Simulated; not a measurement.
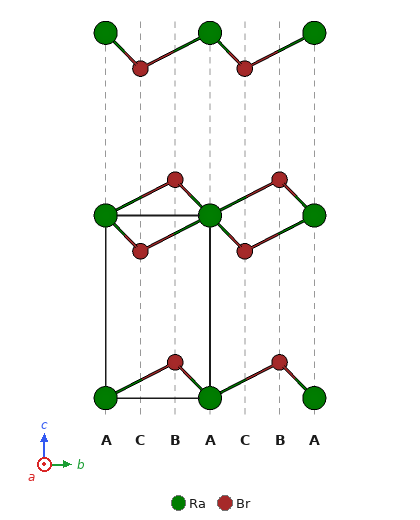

Projection along an edge of the hexagonal mesh, stacking direction c upwards. The dashed lines mark the three columns A (0, 0), B (1/3, 2/3) and C (2/3, 1/3). The sequence starts with the first layer at or above the cell's origin.

RaBr₂ (space group P-3m1, No. 164): the end point of a relaxation at fixed volume with the program, DFT r2SCAN, scalar-relativistic, plane waves, PAW; the starting structure was generated, so it need not be a known form of this composition.

Give the sequence of layers in one repeat, with element and column.

Answer. Ra(A) – Br(B) – Br(C) (three layers in 7.79 Å).

How are the Br layers alone stacked?

Answer. Br layers alone: BC, the hexagonal type.

Which positions between or in the Br layers do the other atoms fill?

Answer. Ra: one octahedral site, counted in one hexagonal cell. One of the two gaps between Br layers is empty, 4.74 Å wide.

What short polytype symbol fits?

Answer. Polytype symbol 1T, the symbol of a layered MX2 polytype (number of slabs in the repeat and lattice).

Heights of the layers:

```csv
layer,atoms (column),height (Å),to next (Å)
1,Ra(A),0.00,1.53
2,Br(B),1.53,4.74
3,Br(C),6.26,1.53
```

The r2SCAN fixed-volume relaxation behind this (3 atoms in its input) took 28 s on 4 threads (processor not recorded). The program was a development build.
